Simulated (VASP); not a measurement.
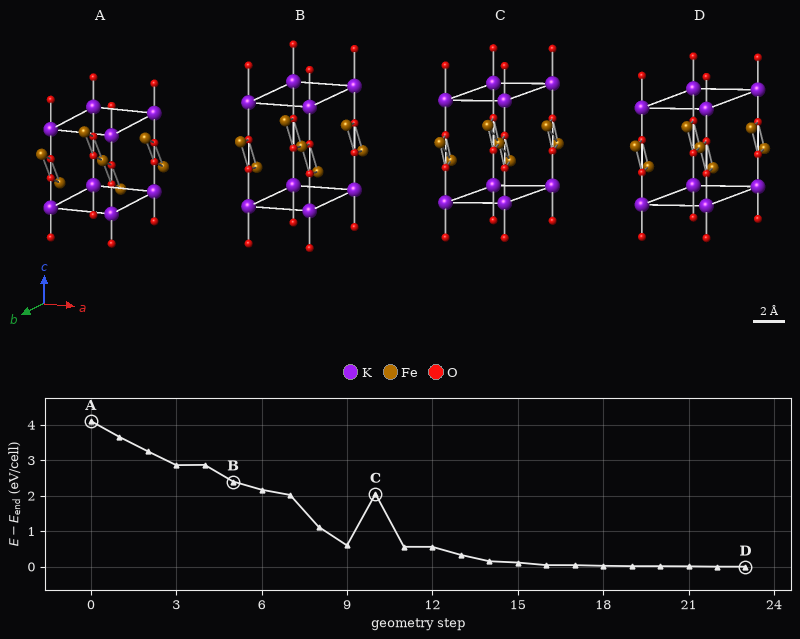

Frames of a relaxation of crystalline KFeO2 (a generated structure, set up in Cmmm), marked on the history of the run. A ball-and-stick model of the cell of the calculation, seen from a free direction.

The run lets cell and atoms move.

All numbers below come from Kohn-Sham DFT of a periodic cell, PBE, VASP PAW PBE potentials, recommended (VASP).

The input:
```
SYSTEM = KFeO2
  PREC = Normal
  ENCUT = 520
  EDIFF = 1E-4
  ISMEAR = 0
  SIGMA = 0.15
  LREAL = .False.
  LASPH = .True.
  NELM = 60
  ALGO = Fast
  ISIF = 3
  LWAVE = .False.
  LCHARG = .False.
  ISPIN = 2
  MAGMOM = 0 3 0 0
  LORBIT = 11
  LMAXMIX = 4
  GGA = PE
  IBRION = 2
  NSW = 24
  EDIFFG = -0.08
```

Command:
```bash
cat potpaw_PBE.64/K_sv/POTCAR potpaw_PBE.64/Fe/POTCAR potpaw_PBE.64/O/POTCAR > POTCAR
mpirun -np 1 vasp_std > vasp.out
```

Q: What happens along the run?

A: The relaxation stopped without meeting its thresholds, so the last structure isn't shown to be converged. The largest moves relative to the cell, 0.33 Å, are those of O atoms. Fe and K stay in place. The volume changes by −0.8 %, with a = b 4.022 → 4.177 Å (+3.9 %), c 5.838 → 7.208 Å (+23.5 %), γ 121.7° → 140.7°. Some distances before and after: K–K 3.919 → 2.810 Å, O–O 1.420 → 2.414 Å, Fe–O 2.084 → 1.852 Å, K–O 2.209 → 2.397 Å. Bond angles that change, for instance: Fe–O–Fe 140.2° → 98.7°, O–Fe–O 140.2° → 98.7°, K–O–Fe 109.9° → 130.7°. The space group stays Cmmm (No. 65). Over 23 geometry steps the energy falls by 4.108 eV per cell of the calculation. Largest force component: 0.84 eV/Å at the start, 0.29 eV/Å at the end. Pressure: 5.06 GPa at the start and 0.41 GPa at the end. From step 0 to 5: O atoms move most (0.16 Å), volume +20.8 %, energy −1.706 eV per cell of the calculation. From step 5 to 10: O atoms move most (0.13 Å), volume −31.0 %, energy −0.348 eV per cell of the calculation. From step 10 to 23: O atoms move most (0.06 Å), volume +18.9 %, energy −2.054 eV per cell of the calculation.

```tsv
step	E − E(0), meV/atom	largest force component, eV/Å	pressure, GPa	volume, Å³/atom
0	0.00	0.8394	5.06	20.088
1	-111.59	0.6659	-2.17	21.882
2	-213.26	2.5680	-4.80	22.977
3	-310.92	1.1340	-11.69	25.040
4	-309.17	1.6070	-9.51	24.359
5	-426.58	1.1815	-12.28	24.257
6	-484.50	1.5997	-16.65	23.498
7	-521.12	0.0161	-14.49	24.010
8	-745.65	0.0807	-11.38	22.131
9	-877.30	0.7161	-6.03	20.297
10	-513.59	4.4762	23.50	16.747
11	-886.93	1.0294	-3.45	19.801
12	-887.25	1.1228	-3.30	19.648
13	-944.17	1.3499	-1.53	19.314
14	-988.79	1.5049	4.73	18.304
15	-997.95	1.5524	3.06	18.614
16	-1016.22	0.2806	-0.20	18.888
17	-1016.37	0.1497	-0.71	18.919
18	-1020.93	0.0360	-0.16	18.854
19	-1023.46	0.1700	0.94	18.725
20	-1023.61	0.1301	0.69	18.747
21	-1024.66	0.0901	1.03	18.864
22	-1026.88	0.0334	0.52	19.214
23	-1027.08	0.2856	0.41	19.917
```

Limits of the set-up: only the magnetic order of this start and cell was tried (total moment 3.1 μB per cell).

Run time: the PBE cell relaxation behind this (4 atoms in its input) lasted 6.7 min of wall time on one MPI rank of Intel Xeon Platinum 8488C (Sapphire Rapids). The host was shared with other jobs, which can slow a run.
